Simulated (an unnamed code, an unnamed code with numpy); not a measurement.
# Zn4SeS3 (ordered alloy, x = 0.25, cubic ordering, run in its primitive cell, cell built by hand): Seebeck coefficient, 300 K against p-type doping, fitted and tested on a withheld row

The structure was built from a prototype and need not be the compound's stable phase.

System: Zn4SeS3 (ordered alloy, x = 0.25, cubic ordering, run in its primitive cell, cell built by hand), 1 Se, 3 S and 4 Zn in the cell, space group P-43m. Cell as run: a = 5.459, b = 5.459, c = 5.459 Å, angles 90.0, 90.0, 90.0°, 8 atoms.

Method: DFT r2SCAN, scalar-relativistic, plane waves, PAW; PAW set soft_1 (unnamed code). Settings shared by all rows: cutoff 500 eV. The valence top is 3-fold degenerate, so holes have several branches whose masses depend on direction. Spin–orbit coupling, left out here, would split a branch off, which lowers the hole density of states and the p-type Seebeck coefficient. Semilocal functionals usually give gaps that are too small, and light masses that are too light along with them. Spin–orbit coupling is left out, which can shift and split bands of the heavier elements.

Boltzmann transport in rigid bands with a constant relaxation time, without phonon drag. Mean of the diagonal.

The table, with one value held back:

```csv
p-type doping (cm⁻³),"Seebeck coefficient, 300 K (μV/K)"
1.000e17,?
1.000e18,589.7
3.000e18,495.5
1.000e19,393.0
3.000e19,301.4
1.000e20,205.1
3.000e20,123.6
1.000e21,67.7
```

**Question.** Fit the rows given and predict the Seebeck coefficient, 300 K at p-type doping = 1.000e17 cm⁻³.

**Law.** For a non-degenerate semiconductor the Seebeck coefficient moves by (k/e) ln 10 = 198 μV/K for each decade of carriers, a straight line in log10 n. Only rows with |S| over 200 μV/K (a picked bound, near the onset of degeneracy) and past any maximum of |S| are used. In symbols, S = c0 + c1 log10 n, with Seebeck coefficient, 300 K in μV/K.

**Fit.** Least squares on 5 rows: the means are 18.9908 for log10 n and 396.94 for the value; the sums about the means are Sxx = 2.50063 and Sxy = -481.719. So c1 = Sxy/Sxx = -192.639 and c0 = 396.94 − c1 × 18.9908 = 4055.31.

```csv
p-type doping (cm⁻³),log10 n,computed,fit,computed − fit
1.000e18,18,589.7,587.81,1.89
3.000e18,18.477,495.5,495.92,-0.42
1.000e19,19,393.0,395.17,-2.17
3.000e19,19.477,301.4,303.28,-1.88
1.000e20,20,205.1,202.53,2.57
```

The slope is -193 μV/K a decade, 97 % of the non-degenerate 198.

**Prediction.** At p-type doping = 1.000e17 cm⁻³, log10 n = 17, so the law predicts 780.45 μV/K. The computed value is 788.0 μV/K, 7.55 above the prediction (1.0 % of it). The row lies beyond the fitted rows, so this is an extrapolation. The miss is 3.9 times the rms residual of the fit, 1.93.

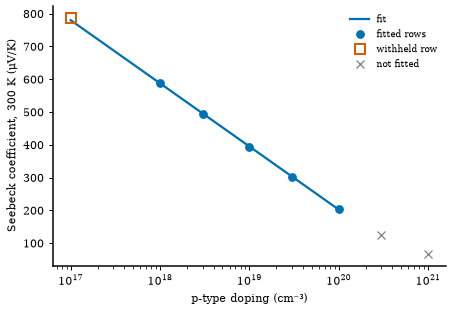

The rows, the fitted law and the withheld row.

Wall times in the study that this comes from, which may hold more runs than are used here (unnamed code, r2SCAN, Zn4SeS3, 8 atoms, k-mesh 4×4×4, cutoff 500 eV), all on 8 threads of Intel Xeon at 2.70GHz, shared host:

| run | dense mesh | runs | wall time |
| --- | --- | --- | --- |
| SCF | – | 1 | 5.2 s |
| cell relaxation | – | 2 | 8.7 to 20 s each |
| SCF, dense-mesh levels and bands, from a saved state | 8×8×8 | 1 | 14 s |
| SCF and states at listed k-points, from a saved state | – | 1 | 24 s |

Each time is that of one step. Some steps read the files of earlier runs, which need not all be listed here.

[Launcher and loader lines and one remark on files are left out of these logs.]

[Logs are printed without paths, hosts, clocks, repeated set-up lines and the standing remarks that a program may print on its own settings, such as how far it seeks lower states.]

[Hosts, paths, dates, database ids (printed as entryN), source tags and the programs' standing remarks are cut or masked in the printed files.]
